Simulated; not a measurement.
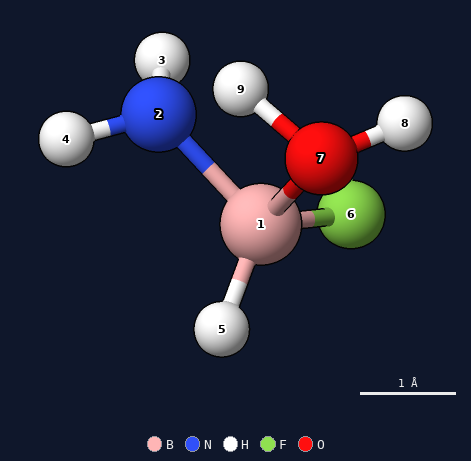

The structure as given in the input (ball-and-stick view, seen at a tilt; atoms are numbered from 1 in the order of the input). Bond lengths as drawn: B–F 1.39 Å, B–H 1.21 Å, B–N 1.58 Å, B–O 1.66 Å, H–N 1.02 Å and H–O 0.98 to 1.18 Å.

## Run report: BNH5OF, molecular dynamics (part 1 of 4)

The run: molecular dynamics of BNH5OF. Method and program: RKS revPBE/6-31G*.

It belongs to a series of runs on one base structure; here: dynamics from the highest image of the converged band. Figures and captions count atoms from 1; the log counts them from 0 in places.

### What the program printed
```
Engine: dft, aarch64-unknown-linux-gnu
Functional definition: revPBE
  parameter kappa = 1.245
  parameter beta = 0.06672455060314922
  exchange = pbe_x(kappa = kappa, mu = beta*pi^2/3)
  correlation = pbe_c(beta = beta)
816 factors; their error is unknown
mean field evaluation 1: about -7003.2943 eV, gradient 6.6e1 eV
mean field evaluation 2: about -6989.9338 eV, gradient 1.0e2 eV
mean field evaluation 4: about -7010.9745 eV, gradient 5.9e0 eV
mean field evaluation 8: about -7011.0316 eV, gradient 1.8e-1 eV
mean field evaluation 16: about -7010.9838 eV, gradient 8.7e-5 eV
mean field -7010.98379799 eV, -257.6489023606 hartree, gradient 1.2e-5 eV, S^2 0.000000; 0 other end points of the search recorded, 0 dependent functions left out
the calculation of the forces begins
reference -7010.98382519 eV, -257.6489033600 hartree; 17, 17 occupied and 53, 53 virtual orbitals, 816 factors
md step     0: t =     0.00 fs  T =   300.0 K  F+E_penalty+E_count = -7010.98379799 eV  E_kin = 0.271446 eV  conserved = -7010.71235199 eV  (27 SCF iters)
these checks for a lower state are left out or cut short: starts, cluster_reference, orbital_swaps, neighbouring_geometries, increment
816 factors; their error is unknown
mean field -7010.97868997 eV, -257.6487146443 hartree, gradient 1.8e-5 eV, S^2 0.000000; 0 other end points of the search recorded, 0 dependent functions left out
the calculation of the forces begins
reference -7010.97871714 eV, -257.6487156429 hartree; 17, 17 occupied and 53, 53 virtual orbitals, 816 factors
md step     1: t =     0.50 fs  T =   294.5 K  F+E_penalty+E_count = -7010.97868997 eV  E_kin = 0.266427 eV  conserved = -7010.71226319 eV  (31 SCF iters)
[... from here on the SCF iterations and repeated set-up lines of each step are left out, up to the last step ...]
md step     2: t =     1.00 fs  T =   279.6 K  F+E_penalty+E_count = -7010.96500564 eV  E_kin = 0.252989 eV  conserved = -7010.71201662 eV  (31 SCF iters)
md step     3: t =     1.50 fs  T =   259.6 K  F+E_penalty+E_count = -7010.94658916 eV  E_kin = 0.234890 eV  conserved = -7010.71169893 eV  (31 SCF iters)
md step     4: t =     2.00 fs  T =   239.7 K  F+E_penalty+E_count = -7010.92836212 eV  E_kin = 0.216924 eV  conserved = -7010.71143775 eV  (31 SCF iters)
md step     5: t =     2.50 fs  T =   224.4 K  F+E_penalty+E_count = -7010.91436873 eV  E_kin = 0.203033 eV  conserved = -7010.71133573 eV  (30 SCF iters)
md step     6: t =     3.00 fs  T =   215.3 K  F+E_penalty+E_count = -7010.90621592 eV  E_kin = 0.194805 eV  conserved = -7010.71141110 eV  (31 SCF iters)
md step     7: t =     3.50 fs  T =   211.3 K  F+E_penalty+E_count = -7010.90278367 eV  E_kin = 0.191192 eV  conserved = -7010.71159201 eV  (31 SCF iters)
md step     8: t =     4.00 fs  T =   209.5 K  F+E_penalty+E_count = -7010.90129326 eV  E_kin = 0.189525 eV  conserved = -7010.71176806 eV  (30 SCF iters)
md step     9: t =     4.50 fs  T =   206.8 K  F+E_penalty+E_count = -7010.89898585 eV  E_kin = 0.187132 eV  conserved = -7010.71185342 eV  (30 SCF iters)
md step    10: t =     5.00 fs  T =   201.8 K  F+E_penalty+E_count = -7010.89445467 eV  E_kin = 0.182632 eV  conserved = -7010.71182270 eV  (31 SCF iters)
md step    11: t =     5.50 fs  T =   194.9 K  F+E_penalty+E_count = -7010.88808997 eV  E_kin = 0.176387 eV  conserved = -7010.71170307 eV  (32 SCF iters)
md step    12: t =     6.00 fs  T =   188.0 K  F+E_penalty+E_count = -7010.88169668 eV  E_kin = 0.170148 eV  conserved = -7010.71154904 eV  (31 SCF iters)
md step    13: t =     6.50 fs  T =   183.7 K  F+E_penalty+E_count = -7010.87765990 eV  E_kin = 0.166243 eV  conserved = -7010.71141696 eV  (31 SCF iters)
md step    14: t =     7.00 fs  T =   184.2 K  F+E_penalty+E_count = -7010.87805422 eV  E_kin = 0.166705 eV  conserved = -7010.71134927 eV  (31 SCF iters)
md step    15: t =     7.50 fs  T =   190.7 K  F+E_penalty+E_count = -7010.88395695 eV  E_kin = 0.172589 eV  conserved = -7010.71136820 eV  (31 SCF iters)
md step    16: t =     8.00 fs  T =   202.9 K  F+E_penalty+E_count = -7010.89508967 eV  E_kin = 0.183617 eV  conserved = -7010.71147283 eV  (31 SCF iters)
md step    17: t =     8.50 fs  T =   219.0 K  F+E_penalty+E_count = -7010.90983871 eV  E_kin = 0.198200 eV  conserved = -7010.71163826 eV  (27 SCF iters)
md step    18: t =     9.00 fs  T =   236.3 K  F+E_penalty+E_count = -7010.92566574 eV  E_kin = 0.213848 eV  conserved = -7010.71181774 eV  (31 SCF iters)
md step    19: t =     9.50 fs  T =   251.9 K  F+E_penalty+E_count = -7010.93986655 eV  E_kin = 0.227916 eV  conserved = -7010.71195045 eV  (31 SCF iters)
md step    20: t =    10.00 fs  T =   263.6 K  F+E_penalty+E_count = -7010.95053107 eV  E_kin = 0.238550 eV  conserved = -7010.71198072 eV  (31 SCF iters)
md step    21: t =    10.50 fs  T =   271.3 K  F+E_penalty+E_count = -7010.95739233 eV  E_kin = 0.245506 eV  conserved = -7010.71188679 eV  (31 SCF iters)
md step    22: t =    11.00 fs  T =   276.8 K  F+E_penalty+E_count = -7010.96212821 eV  E_kin = 0.250423 eV  conserved = -7010.71170512 eV  (31 SCF iters)
md step    23: t =    11.50 fs  T =   283.2 K  F+E_penalty+E_count = -7010.96777007 eV  E_kin = 0.256244 eV  conserved = -7010.71152656 eV  (31 SCF iters)
md step    24: t =    12.00 fs  T =   293.8 K  F+E_penalty+E_count = -7010.97730495 eV  E_kin = 0.265853 eV  conserved = -7010.71145154 eV  (31 SCF iters)
md step    25: t =    12.50 fs  T =   310.2 K  F+E_penalty+E_count = -7010.99216198 eV  E_kin = 0.280638 eV  conserved = -7010.71152406 eV  (31 SCF iters)
md step    26: t =    13.00 fs  T =   331.4 K  F+E_penalty+E_count = -7011.01155101 eV  E_kin = 0.299855 eV  conserved = -7010.71169612 eV  (30 SCF iters)
md step    27: t =    13.50 fs  T =   355.1 K  F+E_penalty+E_count = -7011.03315544 eV  E_kin = 0.321296 eV  conserved = -7010.71185992 eV  (30 SCF iters)
md step    28: t =    14.00 fs  T =   378.8 K  F+E_penalty+E_count = -7011.05471287 eV  E_kin = 0.342789 eV  conserved = -7010.71192411 eV  (30 SCF iters)
md step    29: t =    14.50 fs  T =   401.7 K  F+E_penalty+E_count = -7011.07537504 eV  E_kin = 0.363502 eV  conserved = -7010.71187330 eV  (30 SCF iters)
md step    30: t =    15.00 fs  T =   424.6 K  F+E_penalty+E_count = -7011.09596916 eV  E_kin = 0.384201 eV  conserved = -7010.71176830 eV  (29 SCF iters)
md step    31: t =    15.50 fs  T =   449.2 K  F+E_penalty+E_count = -7011.11814107 eV  E_kin = 0.406446 eV  conserved = -7010.71169460 eV  (30 SCF iters)
md step    32: t =    16.00 fs  T =   476.8 K  F+E_penalty+E_count = -7011.14311277 eV  E_kin = 0.431409 eV  conserved = -7010.71170416 eV  (30 SCF iters)
md step    33: t =    16.50 fs  T =   507.4 K  F+E_penalty+E_count = -7011.17089572 eV  E_kin = 0.459102 eV  conserved = -7010.71179384 eV  (29 SCF iters)
md step    34: t =    17.00 fs  T =   539.8 K  F+E_penalty+E_count = -7011.20030503 eV  E_kin = 0.488383 eV  conserved = -7010.71192171 eV  (30 SCF iters)
md step    35: t =    17.50 fs  T =   571.9 K  F+E_penalty+E_count = -7011.22954316 eV  E_kin = 0.517500 eV  conserved = -7010.71204278 eV  (27 SCF iters)
md step    36: t =    18.00 fs  T =   602.0 K  F+E_penalty+E_count = -7011.25686922 eV  E_kin = 0.544740 eV  conserved = -7010.71212880 eV  (29 SCF iters)
md step    37: t =    18.50 fs  T =   628.7 K  F+E_penalty+E_count = -7011.28104442 eV  E_kin = 0.568875 eV  conserved = -7010.71216925 eV  (29 SCF iters)
md step    38: t =    19.00 fs  T =   651.4 K  F+E_penalty+E_count = -7011.30152712 eV  E_kin = 0.589366 eV  conserved = -7010.71216067 eV  (29 SCF iters)
md step    39: t =    19.50 fs  T =   670.2 K  F+E_penalty+E_count = -7011.31854986 eV  E_kin = 0.606448 eV  conserved = -7010.71210143 eV  (29 SCF iters)
md step    40: t =    20.00 fs  T =   686.5 K  F+E_penalty+E_count = -7011.33314699 eV  E_kin = 0.621150 eV  conserved = -7010.71199660 eV  (30 SCF iters)
md step    41: t =    20.50 fs  T =   702.0 K  F+E_penalty+E_count = -7011.34704704 eV  E_kin = 0.635175 eV  conserved = -7010.71187219 eV  (29 SCF iters)
md step    42: t =    21.00 fs  T =   718.9 K  F+E_penalty+E_count = -7011.36224521 eV  E_kin = 0.650465 eV  conserved = -7010.71178059 eV  (29 SCF iters)
md step    43: t =    21.50 fs  T =   738.7 K  F+E_penalty+E_count = -7011.38019566 eV  E_kin = 0.668412 eV  conserved = -7010.71178336 eV  (29 SCF iters)
md step    44: t =    22.00 fs  T =   761.5 K  F+E_penalty+E_count = -7011.40089466 eV  E_kin = 0.688982 eV  conserved = -7010.71191277 eV  (30 SCF iters)
md step    45: t =    22.50 fs  T =   785.0 K  F+E_penalty+E_count = -7011.42244191 eV  E_kin = 0.710309 eV  conserved = -7010.71213247 eV  (29 SCF iters)
md step    46: t =    23.00 fs  T =   806.0 K  F+E_penalty+E_count = -7011.44163673 eV  E_kin = 0.729302 eV  conserved = -7010.71233496 eV  (29 SCF iters)
md step    47: t =    23.50 fs  T =   821.4 K  F+E_penalty+E_count = -7011.45560321 eV  E_kin = 0.743206 eV  conserved = -7010.71239710 eV  (29 SCF iters)
md step    48: t =    24.00 fs  T =   830.4 K  F+E_penalty+E_count = -7011.46360754 eV  E_kin = 0.751340 eV  conserved = -7010.71226734 eV  (29 SCF iters)
md step    49: t =    24.50 fs  T =   835.3 K  F+E_penalty+E_count = -7011.46778315 eV  E_kin = 0.755762 eV  conserved = -7010.71202086 eV  (28 SCF iters)
md step    50: t =    25.00 fs  T =   840.1 K  F+E_penalty+E_count = -7011.47197805 eV  E_kin = 0.760153 eV  conserved = -7010.71182466 eV  (28 SCF iters)
md step    51: t =    25.50 fs  T =   848.2 K  F+E_penalty+E_count = -7011.47928905 eV  E_kin = 0.767473 eV  conserved = -7010.71181588 eV  (28 SCF iters)
md step    52: t =    26.00 fs  T =   859.9 K  F+E_penalty+E_count = -7011.49003654 eV  E_kin = 0.778038 eV  conserved = -7010.71199846 eV  (28 SCF iters)
md step    53: t =    26.50 fs  T =   872.5 K  F+E_penalty+E_count = -7011.50167296 eV  E_kin = 0.789421 eV  conserved = -7010.71225193 eV  (28 SCF iters)
md step    54: t =    27.00 fs  T =   882.0 K  F+E_penalty+E_count = -7011.51052366 eV  E_kin = 0.798090 eV  conserved = -7010.71243331 eV  (27 SCF iters)
md step    55: t =    27.50 fs  T =   885.8 K  F+E_penalty+E_count = -7011.51391603 eV  E_kin = 0.801447 eV  conserved = -7010.71246873 eV  (28 SCF iters)
md step    56: t =    28.00 fs  T =   883.0 K  F+E_penalty+E_count = -7011.51134946 eV  E_kin = 0.798982 eV  conserved = -7010.71236763 eV  (28 SCF iters)
md step    57: t =    28.50 fs  T =   875.6 K  F+E_penalty+E_count = -7011.50441488 eV  E_kin = 0.792229 eV  conserved = -7010.71218581 eV  (28 SCF iters)
md step    58: t =    29.00 fs  T =   866.5 K  F+E_penalty+E_count = -7011.49598328 eV  E_kin = 0.784003 eV  conserved = -7010.71198038 eV  (28 SCF iters)
md step    59: t =    29.50 fs  T =   859.3 K  F+E_penalty+E_count = -7011.48931199 eV  E_kin = 0.777521 eV  conserved = -7010.71179057 eV  (28 SCF iters)
md step    60: t =    30.00 fs  T =   857.3 K  F+E_penalty+E_count = -7011.48738513 eV  E_kin = 0.775742 eV  conserved = -7010.71164292 eV  (28 SCF iters)
md step    61: t =    30.50 fs  T =   863.0 K  F+E_penalty+E_count = -7011.49244631 eV  E_kin = 0.780880 eV  conserved = -7010.71156610 eV  (27 SCF iters)
md step    62: t =    31.00 fs  T =   877.4 K  F+E_penalty+E_count = -7011.50552417 eV  E_kin = 0.793926 eV  conserved = -7010.71159839 eV  (27 SCF iters)
md step    63: t =    31.50 fs  T =   899.7 K  F+E_penalty+E_count = -7011.52586639 eV  E_kin = 0.814095 eV  conserved = -7010.71177188 eV  (27 SCF iters)
md step    64: t =    32.00 fs  T =   926.7 K  F+E_penalty+E_count = -7011.55053550 eV  E_kin = 0.838462 eV  conserved = -7010.71207359 eV  (27 SCF iters)
md step    65: t =    32.50 fs  T =   953.0 K  F+E_penalty+E_count = -7011.57473266 eV  E_kin = 0.862323 eV  conserved = -7010.71240953 eV  (27 SCF iters)
md step    66: t =    33.00 fs  T =   973.3 K  F+E_penalty+E_count = -7011.59331985 eV  E_kin = 0.880702 eV  conserved = -7010.71261834 eV  (27 SCF iters)
md step    67: t =    33.50 fs  T =   984.4 K  F+E_penalty+E_count = -7011.60326297 eV  E_kin = 0.890703 eV  conserved = -7010.71255975 eV  (27 SCF iters)
md step    68: t =    34.00 fs  T =   987.4 K  F+E_penalty+E_count = -7011.60564222 eV  E_kin = 0.893404 eV  conserved = -7010.71223836 eV  (27 SCF iters)
md step    69: t =    34.50 fs  T =   987.6 K  F+E_penalty+E_count = -7011.60544834 eV  E_kin = 0.893597 eV  conserved = -7010.71185099 eV  (27 SCF iters)
md step    70: t =    35.00 fs  T =   991.3 K  F+E_penalty+E_count = -7011.60858560 eV  E_kin = 0.896921 eV  conserved = -7010.71166442 eV  (27 SCF iters)
md step    71: t =    35.50 fs  T =  1001.4 K  F+E_penalty+E_count = -7011.61791838 eV  E_kin = 0.906118 eV  conserved = -7010.71180064 eV  (28 SCF iters)
md step    72: t =    36.00 fs  T =  1016.0 K  F+E_penalty+E_count = -7011.63144083 eV  E_kin = 0.919296 eV  conserved = -7010.71214435 eV  (27 SCF iters)
md step    73: t =    36.50 fs  T =  1029.4 K  F+E_penalty+E_count = -7011.64390424 eV  E_kin = 0.931440 eV  conserved = -7010.71246428 eV  (28 SCF iters)
md step    74: t =    37.00 fs  T =  1036.3 K  F+E_penalty+E_count = -7011.65022390 eV  E_kin = 0.937625 eV  conserved = -7010.71259903 eV  (27 SCF iters)
md step    75: t =    37.50 fs  T =  1033.9 K  F+E_penalty+E_count = -7011.64799374 eV  E_kin = 0.935464 eV  conserved = -7010.71252931 eV  (28 SCF iters)
md step    76: t =    38.00 fs  T =  1023.0 K  F+E_penalty+E_count = -7011.63793690 eV  E_kin = 0.925607 eV  conserved = -7010.71232961 eV  (27 SCF iters)
md step    77: t =    38.50 fs  T =  1006.6 K  F+E_penalty+E_count = -7011.62288521 eV  E_kin = 0.910795 eV  conserved = -7010.71209060 eV  (28 SCF iters)
md step    78: t =    39.00 fs  T =   988.6 K  F+E_penalty+E_count = -7011.60640750 eV  E_kin = 0.894530 eV  conserved = -7010.71187717 eV  (27 SCF iters)
md step    79: t =    39.50 fs  T =   972.6 K  F+E_penalty+E_count = -7011.59175672 eV  E_kin = 0.880030 eV  conserved = -7010.71172651 eV  (27 SCF iters)
md step    80: t =    40.00 fs  T =   961.0 K  F+E_penalty+E_count = -7011.58122025 eV  E_kin = 0.869557 eV  conserved = -7010.71166367 eV  (27 SCF iters)
md step    81: t =    40.50 fs  T =   954.9 K  F+E_penalty+E_count = -7011.57568778 eV  E_kin = 0.863979 eV  conserved = -7010.71170863 eV  (28 SCF iters)
md step    82: t =    41.00 fs  T =   953.2 K  F+E_penalty+E_count = -7011.57435183 eV  E_kin = 0.862489 eV  conserved = -7010.71186327 eV  (28 SCF iters)
md step    83: t =    41.50 fs  T =   953.4 K  F+E_penalty+E_count = -7011.57474986 eV  E_kin = 0.862669 eV  conserved = -7010.71208100 eV  (28 SCF iters)
md step    84: t =    42.00 fs  T =   951.9 K  F+E_penalty+E_count = -7011.57356845 eV  E_kin = 0.861319 eV  conserved = -7010.71224946 eV  (27 SCF iters)
md step    85: t =    42.50 fs  T =   946.2 K  F+E_penalty+E_count = -7011.56840518 eV  E_kin = 0.856180 eV  conserved = -7010.71222484 eV  (27 SCF iters)
md step    86: t =    43.00 fs  T =   937.2 K  F+E_penalty+E_count = -7011.55989062 eV  E_kin = 0.847955 eV  conserved = -7010.71193525 eV  (28 SCF iters)
md step    87: t =    43.50 fs  T =   929.6 K  F+E_penalty+E_count = -7011.55262145 eV  E_kin = 0.841130 eV  conserved = -7010.71149162 eV  (28 SCF iters)
md step    88: t =    44.00 fs  T =   930.8 K  F+E_penalty+E_count = -7011.55336643 eV  E_kin = 0.842192 eV  conserved = -7010.71117482 eV  (27 SCF iters)
md step    89: t =    44.50 fs  T =   945.6 K  F+E_penalty+E_count = -7011.56687748 eV  E_kin = 0.855641 eV  conserved = -7010.71123664 eV  (27 SCF iters)
md step    90: t =    45.00 fs  T =   973.2 K  F+E_penalty+E_count = -7011.59222055 eV  E_kin = 0.880543 eV  conserved = -7010.71167719 eV  (27 SCF iters)
md step    91: t =    45.50 fs  T =  1006.3 K  F+E_penalty+E_count = -7011.62276167 eV  E_kin = 0.910516 eV  conserved = -7010.71224532 eV  (27 SCF iters)
md step    92: t =    46.00 fs  T =  1035.7 K  F+E_penalty+E_count = -7011.64982231 eV  E_kin = 0.937167 eV  conserved = -7010.71265501 eV  (28 SCF iters)
md step    93: t =    46.50 fs  T =  1054.6 K  F+E_penalty+E_count = -7011.66696588 eV  E_kin = 0.954192 eV  conserved = -7010.71277429 eV  (29 SCF iters)
md step    94: t =    47.00 fs  T =  1060.4 K  F+E_penalty+E_count = -7011.67212281 eV  E_kin = 0.959479 eV  conserved = -7010.71264350 eV  (27 SCF iters)
md step    95: t =    47.50 fs  T =  1055.2 K  F+E_penalty+E_count = -7011.66714495 eV  E_kin = 0.954762 eV  conserved = -7010.71238257 eV  (29 SCF iters)
md step    96: t =    48.00 fs  T =  1043.2 K  F+E_penalty+E_count = -7011.65604340 eV  E_kin = 0.943937 eV  conserved = -7010.71210617 eV  (29 SCF iters)
md step    97: t =    48.50 fs  T =  1029.3 K  F+E_penalty+E_count = -7011.64319366 eV  E_kin = 0.931305 eV  conserved = -7010.71188902 eV  (30 SCF iters)
md step    98: t =    49.00 fs  T =  1017.1 K  F+E_penalty+E_count = -7011.63209288 eV  E_kin = 0.920323 eV  conserved = -7010.71176993 eV  (29 SCF iters)
md step    99: t =    49.50 fs  T =  1008.9 K  F+E_penalty+E_count = -7011.62467443 eV  E_kin = 0.912908 eV  conserved = -7010.71176634 eV  (29 SCF iters)
md step   100: t =    50.00 fs  T =  1004.7 K  F+E_penalty+E_count = -7011.62099248 eV  E_kin = 0.909110 eV  conserved = -7010.71188211 eV  (29 SCF iters)
md step   101: t =    50.50 fs  T =  1002.5 K  F+E_penalty+E_count = -7011.61917236 eV  E_kin = 0.907071 eV  conserved = -7010.71210164 eV  (29 SCF iters)
md step   102: t =    51.00 fs  T =   998.4 K  F+E_penalty+E_count = -7011.61571143 eV  E_kin = 0.903337 eV  conserved = -7010.71237463 eV  (29 SCF iters)
md step   103: t =    51.50 fs  T =   987.7 K  F+E_penalty+E_count = -7011.60633974 eV  E_kin = 0.893734 eV  conserved = -7010.71260610 eV  (29 SCF iters)
md step   104: t =    52.00 fs  T =   966.9 K  F+E_penalty+E_count = -7011.58754890 eV  E_kin = 0.874876 eV  conserved = -7010.71267299 eV  (29 SCF iters)
md step   105: t =    52.50 fs  T =   935.0 K  F+E_penalty+E_count = -7011.55847717 eV  E_kin = 0.845992 eV  conserved = -7010.71248484 eV  (29 SCF iters)
md step   106: t =    53.00 fs  T =   895.4 K  F+E_penalty+E_count = -7011.52221239 eV  E_kin = 0.810146 eV  conserved = -7010.71206672 eV  (29 SCF iters)
md step   107: t =    53.50 fs  T =   855.1 K  F+E_penalty+E_count = -7011.48530169 eV  E_kin = 0.773707 eV  conserved = -7010.71159513 eV  (29 SCF iters)
md step   108: t =    54.00 fs  T =   822.0 K  F+E_penalty+E_count = -7011.45504440 eV  E_kin = 0.743736 eV  conserved = -7010.71130820 eV  (28 SCF iters)
md step   109: t =    54.50 fs  T =   800.8 K  F+E_penalty+E_count = -7011.43593750 eV  E_kin = 0.724606 eV  conserved = -7010.71133145 eV  (28 SCF iters)
md step   110: t =    55.00 fs  T =   791.5 K  F+E_penalty+E_count = -7011.42778376 eV  E_kin = 0.716199 eV  conserved = -7010.71158488 eV  (29 SCF iters)
md step   111: t =    55.50 fs  T =   790.1 K  F+E_penalty+E_count = -7011.42680221 eV  E_kin = 0.714933 eV  conserved = -7010.71186882 eV  (29 SCF iters)
md step   112: t =    56.00 fs  T =   791.9 K  F+E_penalty+E_count = -7011.42855027 eV  E_kin = 0.716521 eV  conserved = -7010.71202885 eV  (29 SCF iters)
md step   113: t =    56.50 fs  T =   793.8 K  F+E_penalty+E_count = -7011.43030566 eV  E_kin = 0.718270 eV  conserved = -7010.71203592 eV  (27 SCF iters)
md step   114: t =    57.00 fs  T =   795.4 K  F+E_penalty+E_count = -7011.43165459 eV  E_kin = 0.719704 eV  conserved = -7010.71195064 eV  (29 SCF iters)
```

The revPBE/6-31G* dynamics run behind this (9 atoms in its input) needed 5.1 min of wall time on one thread of Arm Neoverse V2, with a peak memory of 0.12 GiB. The command was `dft run input.yaml --threads 1 --pin off --max-ram 2048MiB --backend cpu --events-out ev --progress --plain --runs-dir out`. The host was shared, so the time is rough. The program was a development build.
